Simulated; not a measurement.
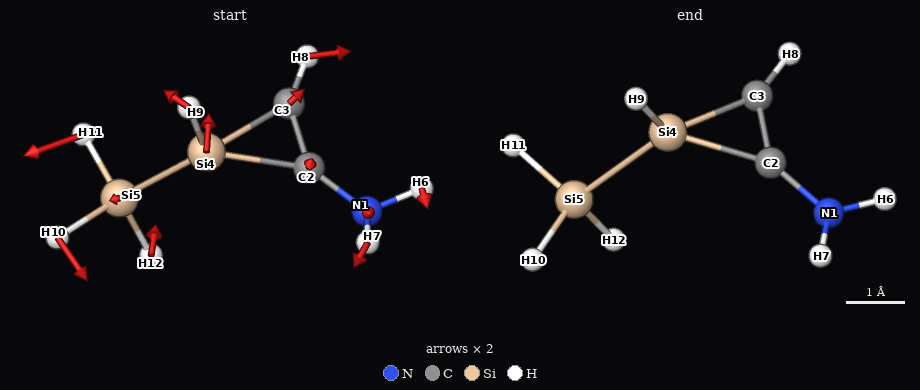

The structure of C2H7NSi2 (coarse preliminary run) before (left) and after (right) a relaxation, at one scale. The red arrows give the displacements, magnified 2 times.

Style: ball-and-stick. Shown at a tilt.

The start comes from a force field.

These are results of an electronic-structure code, RKS PBE-D4/def2-SVP, not measurements.

The input:
```yaml
crystal:
  periodic: [false, false, false]
  atoms:
    - {symbol: N, position_ang: [-1.754800, 1.191700, 1.058500]}
    - {symbol: C, position_ang: [-0.974300, 0.242200, 0.734600]}
    - {symbol: C, position_ang: [-0.939700, -1.030400, 0.483800]}
    - {symbol: Si, position_ang: [0.767700, -0.227700, 0.467800]}
    - {symbol: Si, position_ang: [1.582900, -0.166900, -1.613700]}
    - {symbol: H, position_ang: [-2.714800, 0.933200, 1.367700]}
    - {symbol: H, position_ang: [-1.383000, 1.956800, 1.653500]}
    - {symbol: H, position_ang: [-1.473000, -1.890500, 0.421600]}
    - {symbol: H, position_ang: [1.508500, -0.644000, 1.688100]}
    - {symbol: H, position_ang: [2.910800, 0.516400, -1.551300]}
    - {symbol: H, position_ang: [1.794600, -1.525700, -2.124200]}
    - {symbol: H, position_ang: [0.752200, 0.589600, -2.552400]}
basis:
  gaussian: {orbitals: def2-SVP}
hamiltonian: {xc: pbe, dispersion: d4}
relax: {f_tol: 0.03, max_steps: 200}
```

Command:
```bash
dft run in.yaml --threads 4 --pin off --events-out ev --progress --plain --max-ram 10444MiB
```

Q: Describe what moved and what it gained.

A: H11 moves most after the best rigid fit: 0.60 Å. Largest moves by element: H 0.60 Å, Si 0.38 Å, C 0.19 Å, N 0.13 Å. Among the contacts that change: Si4–Si5 2.236 → 2.349 Å, C3–H8 1.014 → 1.099 Å, N1–C2 1.271 → 1.353 Å, C2–C3 1.298 → 1.358 Å. Bond angles that change, for instance: Si5–Si4–H9 126.1° → 113.2°, C3–Si4–H9 109.0° → 121.7°, C3–Si4–Si5 110.4° → 121.8°. The energy falls by 0.856 eV in 12 geometry steps. The largest force component goes from 4.5 to 0.02 eV/Å.

Timing: the run behind this (12 atoms in its input) took 17 s of wall time on 4 threads of Arm Neoverse V1. The host was shared with other jobs. The program was a development build.
